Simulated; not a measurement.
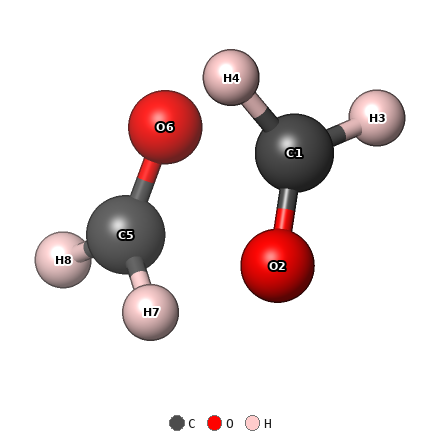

The system is the pair CH₂O···CH₂O; the picture shows the reference structure. 
- The turn is about an axis along (−0.77, −0.64, 0.02) in the frame of the relaxed pair, normal to the line between the partners.
- Coordinates scanned: (1) distance O6···C1; (2) turn of C1, O2, H3, H4 about its own atom C1.
- Grid: 15 × 15 points. At 23 points there is no value.
- Points are written as (first, second).
- Energies are in kJ/mol, from the lowest grid point.
- Energies and slopes of some neighbouring points disagree (a jump in structure or state, or too coarse a mesh).
- These are results of RKS PBE-D4/def2-SVPD, not measurements.

Its coordinates:

| atom | x (Å) | y (Å) | z (Å) |
| --- | --- | --- | --- |
| C | -0.0126 | -0.0338 | -1.4967 |
| O | 0.7496 | -0.9408 | -1.2098 |
| H | -1.1139 | -0.2005 | -1.6403 |
| H | 0.3470 | 1.0142 | -1.6804 |
| C | 0.0145 | 0.0321 | 1.5149 |
| O | -0.6355 | 0.7902 | 0.8216 |
| H | 0.6649 | -0.7627 | 1.0567 |
| H | -0.0141 | 0.1014 | 2.6341 |

Range: distance O6···C1 from 2.132 to 3.532 Å; turn of C1, O2, H3, H4 about its own atom C1 from −180 to 156°.

> What will the energy surface look like?

The lowest grid point is at (2.559 Å, −12°). Some other grid points that lie below all their computed neighbours, which need not make them true minima: (2.772 Å, 12°) (0.03 kJ/mol higher); (2.886 Å, −132°) (13 kJ/mol higher). The highest grid point, (2.294 Å, 60°), lies 731 kJ/mol above the lowest. At the highest point the unbonded atoms O2···C5 come to 1.64 Å, against 3.25 Å at the lowest; the sum of their van der Waals radii is about 3.3 Å.

```tsv
second ↓, first →	2.132	2.167	2.224	2.294	2.374	2.463	2.559	2.662	2.772	2.886	3.006	3.131	3.260	3.394	3.532
156	282	256	218	179	143	112	88	68	54	44	37	32	29	27	25
132	–	–	–	–	–	328	258	198	148	110	82	62	49	40	34
108	–	–	–	–	–	–	–	–	488	345	237	161	109	76	54
84	–	–	–	–	–	–	–	534	378	261	175	116	77	53	37
60	–	–	–	731	571	429	313	221	151	102	67	44	30	22	17
36	406	363	300	236	179	130	91	62	41	27	18	13	10	9	10
12	47	39	29	19	11	6	2	0	0	1	2	3	5	7	9
−12	15	12	8	5	2	1	0	0	1	3	4	6	7	9	10
−36	61	54	45	35	27	20	15	12	10	9	9	10	10	11	12
−60	118	105	87	69	53	40	29	22	17	14	13	12	12	12	13
−84	140	124	103	81	62	46	34	25	19	16	14	13	13	13	14
−108	113	100	83	65	49	37	28	21	17	14	13	13	13	14	14
−132	68	60	49	39	30	23	18	15	13	13	13	13	14	15	16
−156	49	44	37	31	25	21	18	16	15	15	15	16	16	17	18
−180	97	88	76	64	53	44	37	31	27	24	23	22	21	21	21
```

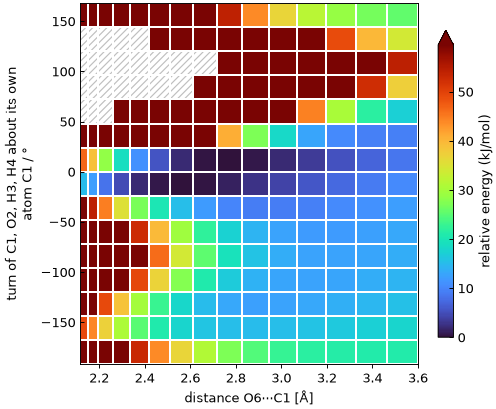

Drawn: one coloured cell a grid point, one colour for all values above the top of the scale, hatched blanks where no value was computed.

Time for the 202 points that were run: 12 min on 1 thread of Arm Neoverse V1, on a shared host.
